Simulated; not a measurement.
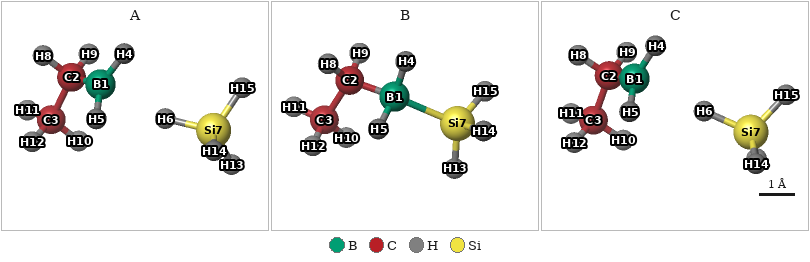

3 geometries from a converged minimum-energy path of C$_{2}$H$_{11}$BSi, made up of C2H7B and SiH$_{4}$, shuffled. A ball-and-stick model, seen from a free direction.

Theory: RKS B3LYP/def2-SVP. Set-up: 7 movable images; climbing image; force threshold 0.05 eV/Å; iteration limit 60; starting path through a guess of the saddle point.

**Which frame is the top of the path?**

B. In order along the path, whose images run from 0 to 8: C (image 0, 0.00 eV), A (image 1, 0.00 eV), B (image 4, +0.83 eV). Breaking: B1–C2 (1.56 → 1.83 at the top → 3.01 Å), H6–Si7 (1.49 → 2.01 at the top → 2.94 Å). Forming: B1–Si7 (3.80 → 2.09 at the top → 2.02 Å), C2–H6 (3.00 → 1.45 at the top → 1.11 Å).

Limits of the set-up: the start holds two separate molecules, 2.4 Å apart at their closest, whose relative position is a soft coordinate and is computed without a dispersion correction.

Wall time of the runs: B3LYP/def2-SVP vibrational analysis, 1.8 min; B3LYP/def2-SVP path search (15 atoms), 3.1 min. They ran on 2 threads of Intel Xeon 6975P-C (Granite Rapids). Each time covers all that its run computed. The hosts were shared, and the program was a development build.
